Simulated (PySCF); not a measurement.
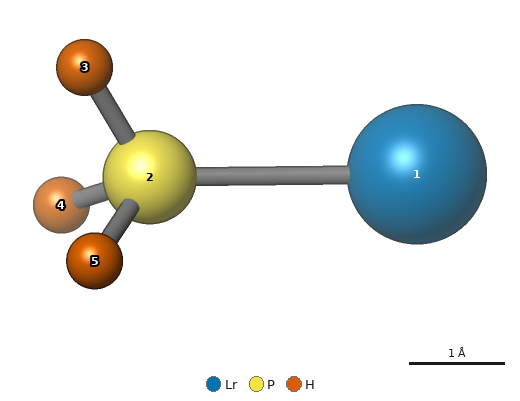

This is the input geometry for a relaxation of LrPH$_{3}$ (charge +3). A ball-and-stick model, seen at a tilt.

Computed with RKS PBE0, Lr Stuttgart RSC 1997 with ECP60, P def2-SVP, H def2-SVP; non-relativistic Hamiltonian with scalar-relativistic core potentials; density fitting in PySCF 2.14.0.

The input:
```
mol = gto.M(atom='''
Lr    -0.00000    -0.00000    -0.33527
P      0.00000     0.00000     2.51873
H      1.21001    -0.00000     3.26193
H     -0.60500     1.04790     3.26193
H     -0.60501    -1.04789     3.26193''',
    basis={'Lr': 'Stuttgart RSC 1997', 'P': 'def2-SVP', 'H': 'def2-SVP'},
    ecp={'Lr': 'Stuttgart RSC 1997'},
    charge=3, spin=0)
mf = dft.RKS(mol, xc='PBE0')
mf.grids.atom_grid = (50, 194)  # f atoms: at least (60, 302), unpruned
mf = mf.density_fit()  # Lr AutoAux, P def2-universal-JKFIT, H def2-universal-JKFIT
mf.conv_tol = 1e-08; mf.max_cycle = 55
mf.kernel(dm0)
# quasi-Newton relaxation in Cartesian coordinates to a largest gradient under 0.00045 Eh/bohr, steps kept in the point group
```

Command:
```bash
OMP_NUM_THREADS=2 python run.py
```

Question: What does the optimiser find from here?

Answer: Over 5 geometry steps the energy falls by 0.418 eV. The largest force component goes from 1.4 to 0.01 eV/Å. The largest moves after the best rigid fit, 0.18 Å, are those of H3, H4 and H5. Largest moves by element: H 0.18 Å, P 0.17 Å, Lr 0.16 Å. Near-neighbour distances that change, for instance: Lr1–P2 2.854 → 2.864 Å, P2–H3 1.420 → 1.428 Å. Bond angles that change, for instance: H3–P2–H4 95.1° → 109.7°, Lr1–P2–H3 121.6° → 109.2°. Cost: 31 s on 2 threads of Arm Neoverse V1, on a shared host, peak memory 0.82 GiB.

Step by step:

```csv
step,"E − E(0), eV","largest force component, eV/Å"
0,0.0000,1.4292
1,-0.3364,1.1368
2,-0.4065,0.4996
3,-0.4163,0.1721
4,-0.4175,0.0167
5,-0.4176,0.0102
```

Final geometry:

```xyz
5

Lr    0.0000    0.0000   -0.1789
P     0.0000    0.0000    2.6848
H     1.3486    0.0000    3.1545
H    -0.6743    1.1679    3.1545
H    -0.6743   -1.1679    3.1545
```

The end point in the same view:

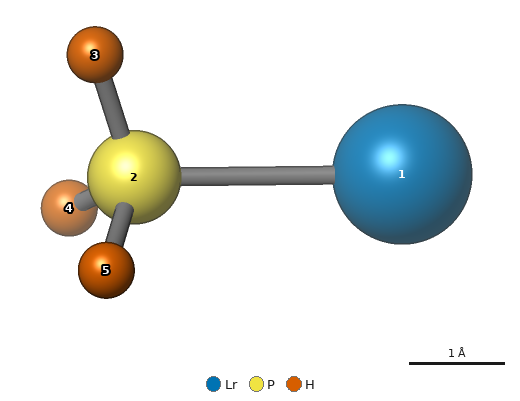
